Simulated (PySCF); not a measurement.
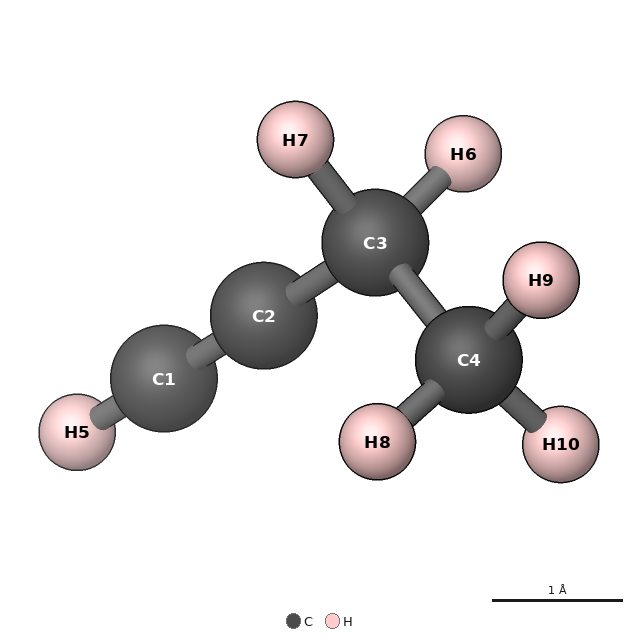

The view is orthographic, and the bar gives the scale. The species has charge +1 and is a spin doublet. Computed geometry: PBE0-D3(BJ)/def2-SVP optimisation. No frequency run is at hand to confirm it as a minimum.

Reconstruct the coordinates (Å) as seen: x to the right, y up, z towards the viewer, origin at the mean of the atomic positions.

```xyz
10
C4H6
C   -1.51  -0.46  -1.74
C   -0.73   0.02  -0.89
C    0.13   0.59   0.08
C    0.85  -0.32   1.05
H   -2.18  -0.88  -2.49
H    0.81   1.28  -0.50
H   -0.49   1.39   0.58
H    0.14  -0.95   1.61
H    1.41   0.30   1.77
H    1.56  -0.97   0.53
```

The PBE0-D3(BJ)/def2-SVP geometry optimisation behind this (10 atoms in its input) needed 17 s (wall time) on one thread (processor not recorded).
